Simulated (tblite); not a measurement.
# C5H10ClFSi2: geometry relaxation (part 1 of 2)

The run: geometry relaxation of C5H10ClFSi2. Method and program: GFN2-xTB geometry optimisation, gas phase (tblite 0.8.0).

It belongs to a series of runs on one base structure; here: H on C replaced by vinyl.

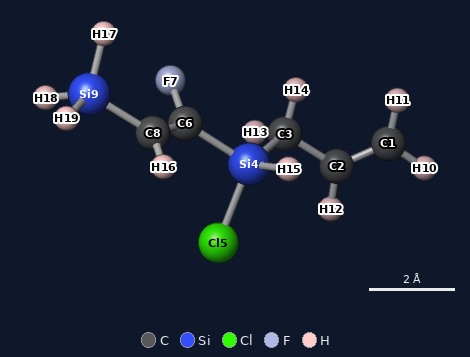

The starting structure (ball-and-stick view, seen at an oblique angle; atoms are numbered from 1 in the order of the input).

Input file
```
{"job": {"kind": "relax", "xc": "GFN2-xTB", "basis": "xTB"}, "charge": 0, "multiplicity": 1}
C     -4.121000     0.100100     0.152300
C     -3.068100    -0.169900    -0.618100
C     -1.719500    -0.619300    -0.060200
Si    -0.287000     0.533400    -0.428400
Cl     0.035800     0.631000    -2.438500
C      1.308600    -0.124600     0.234300
F      1.263900    -1.346800     0.809900
C      2.497600     0.524300     0.194800
Si     4.090200    -0.111800     0.832500
H     -5.075400     0.400400    -0.294800
H     -4.100200     0.034100     1.234700
H     -3.168100    -0.109800    -1.690300
H     -1.510900    -1.603500    -0.471200
H     -1.790200    -0.752100     1.020300
H     -0.534800     1.920500     0.066000
H      2.572900     1.502700    -0.251400
H      3.998800    -0.325000     2.299600
H      4.458300    -1.379400     0.153300
H      5.139400     0.905100     0.577300
```

The first line tells a small driver script what to run in tblite; the rest is the geometry in Å.

Machine: 1 CPU thread, shared host.

Run as:
```bash
OMP_NUM_THREADS=1 python <driver script> task.json out
```

What the program printed
```
step      E/eV     max force
  0    -775.79114    2.166
  1    -775.89645    1.887
  2    -775.94188    0.516
  3    -775.95872    0.345
  4    -775.96874    0.243
  5    -775.97592    0.229
  6    -775.98031    0.173
  7    -775.98267    0.108
  8    -775.98438    0.115
  9    -775.98635    0.129
 10    -775.98828    0.168
 11    -775.99011    0.136
 12    -775.99138    0.098
 13    -775.99228    0.085
 14    -775.99307    0.081
 15    -775.99384    0.083
 16    -775.99453    0.072
 17    -775.99520    0.078
 18    -775.99592    0.061
 19    -775.99669    0.070
 20    -775.99738    0.050
 21    -775.99796    0.060
 22    -775.99848    0.061
 23    -775.99899    0.067
 24    -775.99943    0.053
 25    -775.99974    0.040
 26    -775.99999    0.048
 27    -776.00027    0.058
 28    -776.00058    0.058
 29    -776.00088    0.049
 30    -776.00112    0.045
 31    -776.00133    0.051
 32    -776.00159    0.058
 33    -776.00195    0.061
 34    -776.00238    0.063
 35    -776.00276    0.045
 36    -776.00304    0.040
 37    -776.00327    0.044
 38    -776.00356    0.055
 39    -776.00388    0.057
 40    -776.00417    0.042
 41    -776.00440    0.035
 42    -776.00462    0.052
 43    -776.00490    0.071
 44    -776.00524    0.072
 45    -776.00554    0.049
 46    -776.00574    0.030
 47    -776.00589    0.029
 48    -776.00605    0.041
 49    -776.00622    0.041
 50    -776.00639    0.030
 51    -776.00655    0.028
 52    -776.00673    0.039
 53    -776.00695    0.042
 54    -776.00715    0.029
 55    -776.00732    0.028
 56    -776.00750    0.033
 57    -776.00770    0.047
 58    -776.00789    0.041
 59    -776.00804    0.023
 60    -776.00814    0.019
 61    -776.00822    0.021
 62    -776.00829    0.021
 63    -776.00835    0.018
 64    -776.00841    0.018
 65    -776.00847    0.030
 66    -776.00855    0.032
 67    -776.00861    0.025
 68    -776.00867    0.022
 69    -776.00871    0.019
 70    -776.00876    0.026
 71    -776.00881    0.022
 72    -776.00885    0.014
 73    -776.00888    0.014
 74    -776.00890    0.017
 75    -776.00893    0.020
 76    -776.00896    0.013
 77    -776.00898    0.010
 78    -776.00900    0.013
 79    -776.00903    0.020
 80    -776.00906    0.020
 81    -776.00910    0.013
 82    -776.00913    0.012
 83    -776.00916    0.017
 84    -776.00921    0.026
 85    -776.00928    0.026
 86    -776.00937    0.021
 87    -776.00945    0.023
 88    -776.00955    0.025
 89    -776.00971    0.036
 90    -776.00998    0.054
 91    -776.01042    0.068
 92    -776.01106    0.074
 93    -776.01189    0.090
 94    -776.01287    0.092
 95    -776.01378    0.084
 96    -776.00836    0.450
 97    -776.01512    0.077
 98    -776.01589    0.056
 99    -776.01447    0.322
100    -776.01725    0.029
101    -776.01776    0.031
102    -776.01750    0.210
103    -776.01845    0.046
104    -776.01875    0.054
105    -776.01781    0.316
106    -776.02018    0.048
107    -776.02087    0.046
108    -776.01971    0.364
109    -776.02235    0.061
110    -776.02287    0.036
111    -776.02232    0.231
112    -776.02364    0.026
113    -776.02393    0.028
114    -776.02428    0.132
115    -776.02481    0.033
116    -776.02510    0.030
117    -776.02579    0.043
118    -776.02610    0.048
119    -776.02640    0.040
120    -776.02667    0.036
121    -776.02702    0.079
122    -776.02738    0.033
123    -776.02783    0.039
124    -776.02811    0.048
125    -776.02827    0.043
126    -776.02876    0.030
127    -776.02923    0.040
128    -776.02997    0.046
129    -776.03055    0.039
130    -776.03093    0.031
131    -776.03113    0.034
132    -776.03130    0.060
133    -776.03160    0.041
134    -776.03200    0.041
135    -776.03224    0.051
136    -776.03251    0.030
137    -776.03278    0.030
138    -776.03297    0.041
139    -776.03312    0.044
140    -776.03330    0.030
141    -776.03349    0.035
142    -776.03371    0.029
143    -776.03393    0.026
144    -776.03407    0.032
145    -776.03420    0.036
146    -776.03432    0.032
147    -776.03446    0.027
148    -776.03460    0.029
149    -776.03472    0.031
150    -776.03485    0.029
151    -776.03499    0.023
152    -776.03514    0.025
153    -776.03528    0.035
154    -776.03542    0.037
155    -776.03558    0.031
156    -776.03576    0.034
157    -776.03594    0.035
158    -776.03609    0.038
159    -776.03626    0.036
160    -776.03645    0.034
161    -776.03670    0.049
162    -776.03697    0.059
163    -776.03726    0.059
164    -776.03759    0.048
165    -776.03794    0.045
166    -776.03825    0.038
167    -776.03850    0.029
168    -776.03869    0.028
169    -776.03887    0.031
170    -776.03905    0.032
171    -776.03921    0.031
172    -776.03931    0.020
173    -776.03937    0.017
174    -776.03941    0.015
175    -776.03944    0.014
176    -776.03948    0.014
177    -776.03951    0.013
178    -776.03954    0.015
179    -776.03957    0.013
180    -776.03960    0.013
181    -776.03965    0.020
182    -776.03972    0.027
183    -776.03983    0.034
184    -776.03995    0.032
185    -776.04005    0.025
186    -776.04012    0.028
187    -776.04018    0.026
188    -776.04027    0.022
189    -776.04037    0.018
190    -776.04042    0.017
191    -776.04046    0.012
192    -776.04048    0.010
193    -776.04051    0.010
194    -776.04053    0.014
195    -776.04055    0.017
196    -776.04057    0.016
197    -776.04059    0.007
```

Trajectory as extended XYZ (Å, eV, eV/Å), 12 of the 198 frames kept, from step=0 to step=197
```
19
Properties=species:S:1:pos:R:3:forces:R:3 step=0 energy=-775.79114
C    -4.1210    0.1001    0.1523    0.0630   0.0230  -0.5530
C    -3.0681   -0.1699   -0.6181    0.0480  -0.1170   1.0840
C    -1.7195   -0.6193   -0.0602   -1.1130  -0.0420  -0.1250
Si   -0.2870    0.5334   -0.4284   -0.6530   1.1660  -0.7200
Cl    0.0358    0.6310   -2.4385   -0.0990   0.0630   0.0550
C     1.3086   -0.1246    0.2343    1.9840   0.8370   0.2300
F     1.2639   -1.3468    0.8099    0.0950  -0.2060   0.1230
C     2.4976    0.5243    0.1948   -1.6990  -0.3390  -0.2270
Si    4.0902   -0.1118    0.8325    1.4980  -0.7790   0.7050
H    -5.0754    0.4004   -0.2948    0.4990  -0.1560   0.2890
H    -4.1002    0.0341    1.2347    0.0720   0.0280  -0.2860
H    -3.1681   -0.1098   -1.6903    0.2020   0.0090  -0.0280
H    -1.5109   -1.6035   -0.4712    0.0820  -0.1930  -0.1410
H    -1.7902   -0.7521    1.0203   -0.1740   0.0320   0.0060
H    -0.5348    1.9205    0.0660    0.1040  -0.4460  -0.1340
H     2.5729    1.5027   -0.2514   -0.5540   0.0010  -0.1250
H     3.9988   -0.3250    2.2996   -0.0070   0.0160  -0.3390
H     4.4583   -1.3794    0.1533   -0.1080   0.2960   0.1710
H     5.1394    0.9051    0.5773   -0.2420  -0.1920   0.0150
19
Properties=species:S:1:pos:R:3:forces:R:3 step=18 energy=-775.99592
C    -4.1020    0.1089    0.1441    0.0200  -0.0330  -0.0070
C    -3.0509   -0.1925   -0.5960    0.0220   0.0070   0.0030
C    -1.7366   -0.6463   -0.0517    0.0180   0.0060  -0.0080
Si   -0.3167    0.5568   -0.4715   -0.0390  -0.0390  -0.0250
Cl   -0.0722    0.6868   -2.4779   -0.0190  -0.0050  -0.0020
C     1.3271   -0.0838    0.2414    0.0540   0.0100   0.0090
F     1.2797   -1.3102    0.8342   -0.0470  -0.0320   0.0030
C     2.4965    0.5425    0.1974    0.0210   0.0160   0.0060
Si    4.1285   -0.1345    0.8629    0.0280  -0.0180   0.0130
H    -5.0369    0.4194   -0.2907    0.0280   0.0220   0.0180
H    -4.0721    0.0366    1.2195   -0.0170   0.0150  -0.0050
H    -3.1056   -0.1132   -1.6743    0.0130  -0.0250   0.0150
H    -1.5010   -1.6272   -0.4766    0.0070   0.0190   0.0180
H    -1.8079   -0.7701    1.0302   -0.0090  -0.0160  -0.0320
H    -0.5516    1.9089    0.0305   -0.0210   0.0310   0.0330
H     2.4832    1.5121   -0.2746    0.0200   0.0420  -0.0340
H     4.0127   -0.3691    2.3019   -0.0270   0.0200   0.0180
H     4.4585   -1.3878    0.1866   -0.0220  -0.0180  -0.0320
H     5.1578    0.8720    0.5868   -0.0300  -0.0030   0.0090
19
Properties=species:S:1:pos:R:3:forces:R:3 step=36 energy=-776.00304
C    -4.0678    0.1152    0.1434    0.0270   0.0300   0.0030
C    -3.0253   -0.2249   -0.5912    0.0120   0.0130   0.0010
C    -1.7111   -0.6713   -0.0447    0.0000  -0.0160  -0.0030
Si   -0.3332    0.5770   -0.4668   -0.0220  -0.0290  -0.0050
Cl   -0.1438    0.7110   -2.4778    0.0050   0.0320   0.0040
C     1.3265   -0.0469    0.2194    0.0120   0.0020   0.0080
F     1.2692   -1.2685    0.8259   -0.0010  -0.0050   0.0110
C     2.5019    0.5668    0.1686    0.0010   0.0060   0.0150
Si    4.1022   -0.1497    0.8695    0.0150   0.0000  -0.0040
H    -4.9904    0.4541   -0.2960    0.0000  -0.0270   0.0080
H    -4.0370    0.0706    1.2198   -0.0130   0.0010   0.0110
H    -3.0776   -0.1655   -1.6703   -0.0160  -0.0250  -0.0070
H    -1.4511   -1.6410   -0.4776   -0.0010  -0.0050  -0.0140
H    -1.7806   -0.8111    1.0344   -0.0120   0.0190  -0.0040
H    -0.6065    1.9106    0.0686    0.0040   0.0120  -0.0090
H     2.5087    1.5306   -0.3171    0.0080  -0.0020  -0.0010
H     3.9485   -0.3756    2.3071   -0.0240   0.0040  -0.0040
H     4.4015   -1.4074    0.1864   -0.0020  -0.0130  -0.0060
H     5.1562    0.8354    0.6205    0.0070   0.0050  -0.0030
19
Properties=species:S:1:pos:R:3:forces:R:3 step=54 energy=-776.00715
C    -4.0381    0.1284    0.1482    0.0010  -0.0180   0.0070
C    -3.0215   -0.2691   -0.5943    0.0100   0.0210   0.0000
C    -1.6942   -0.6882   -0.0581    0.0020  -0.0030   0.0010
Si   -0.3425    0.5955   -0.4638   -0.0170  -0.0120  -0.0180
Cl   -0.1482    0.8142   -2.4662   -0.0040  -0.0010  -0.0010
C     1.3257   -0.0180    0.2107    0.0080   0.0060   0.0180
F     1.2691   -1.2246    0.8490   -0.0170  -0.0090  -0.0010
C     2.5066    0.5836    0.1429    0.0040  -0.0090   0.0000
Si    4.0802   -0.1659    0.8703    0.0090   0.0120  -0.0030
H    -4.9771    0.4351   -0.2792    0.0090  -0.0030  -0.0200
H    -3.9772    0.1506    1.2236    0.0110   0.0060   0.0260
H    -3.1074   -0.2804   -1.6726   -0.0070  -0.0120  -0.0110
H    -1.4164   -1.6526   -0.4911    0.0050   0.0080  -0.0140
H    -1.7545   -0.8262    1.0219   -0.0110   0.0090   0.0000
H    -0.6404    1.9105    0.1022   -0.0080   0.0200   0.0150
H     2.5295    1.5374   -0.3611    0.0040  -0.0160  -0.0050
H     3.8636   -0.3803    2.3021    0.0170  -0.0110  -0.0140
H     4.3652   -1.4298    0.1892   -0.0090   0.0070   0.0180
H     5.1680    0.7889    0.6485   -0.0070   0.0050   0.0020
19
Properties=species:S:1:pos:R:3:forces:R:3 step=72 energy=-776.00885
C    -4.0240    0.1297    0.1497    0.0030   0.0000  -0.0050
C    -3.0210   -0.2893   -0.5997    0.0050  -0.0060   0.0040
C    -1.6846   -0.6871   -0.0716    0.0040  -0.0050   0.0050
Si   -0.3503    0.6183   -0.4614   -0.0020  -0.0050  -0.0040
Cl   -0.1564    0.8681   -2.4593    0.0040   0.0000   0.0010
C     1.3134   -0.0074    0.2174    0.0070  -0.0030  -0.0020
F     1.2356   -1.2020    0.8762   -0.0080   0.0020   0.0090
C     2.5047    0.5712    0.1353    0.0010   0.0050   0.0050
Si    4.0759   -0.1741    0.8723    0.0000   0.0020  -0.0010
H    -4.9727    0.4152   -0.2706    0.0020   0.0050  -0.0080
H    -3.9379    0.1970    1.2220    0.0000  -0.0050   0.0050
H    -3.1290   -0.3447   -1.6748   -0.0070   0.0030  -0.0030
H    -1.3883   -1.6423   -0.5119   -0.0070  -0.0010  -0.0060
H    -1.7413   -0.8320    1.0076   -0.0010   0.0010   0.0050
H    -0.6614    1.9215    0.1258   -0.0010   0.0110   0.0080
H     2.5414    1.5130   -0.3899   -0.0020  -0.0020  -0.0040
H     3.8678   -0.3926    2.3041   -0.0010   0.0010  -0.0040
H     4.3607   -1.4416    0.1991    0.0050   0.0040   0.0000
H     5.1575    0.7883    0.6517   -0.0020  -0.0060  -0.0040
```

The GFN2-xTB geometry optimisation behind this (19 atoms in its input) needed 7.6 s of wall time on one thread of Intel Xeon at 2.5 GHz, with a peak memory of 0.18 GiB. The machine was shared with other jobs, which can slow a run.
